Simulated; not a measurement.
# The band structure of Zr₂CO₂ MXene monolayer

Zr₂CO₂ MXene monolayer; a = 3.291 Å in the plane. The bands below were computed with PBE (a plane-wave cutoff of 420 eV and 18 × 18 × 1 k-points). Zero is the top of the valence band.

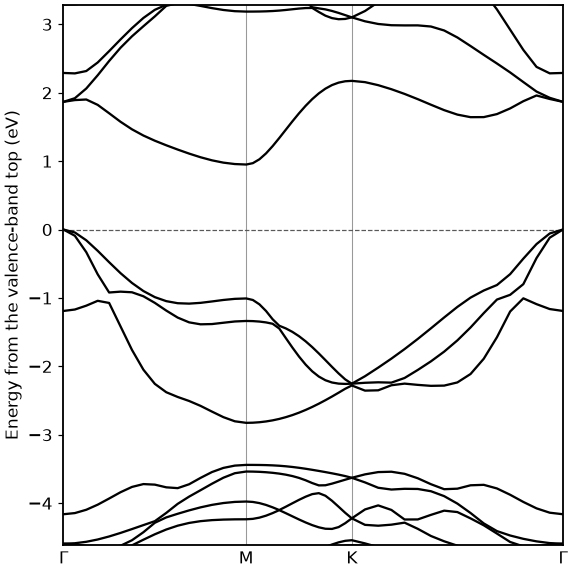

**Where on the path does the valence band peak?** At Γ.

**Where is the bottom of the conduction band?** At M.

**Is the gap on this path direct, and how large is it?** Indirect, 0.95 eV; the smallest vertical gap is 1.87 eV.

Gaps from PBE tend to fall short of measured ones, often by a third or more.

Measured cost: 25 s on 2 threads of Intel Xeon 6975P-C (Granite Rapids), shared host (SCF, bands and DOS, PBE-D3(BJ), Zr2CO2, 5 atoms, k-mesh 18×18×1, cutoff 420 eV).
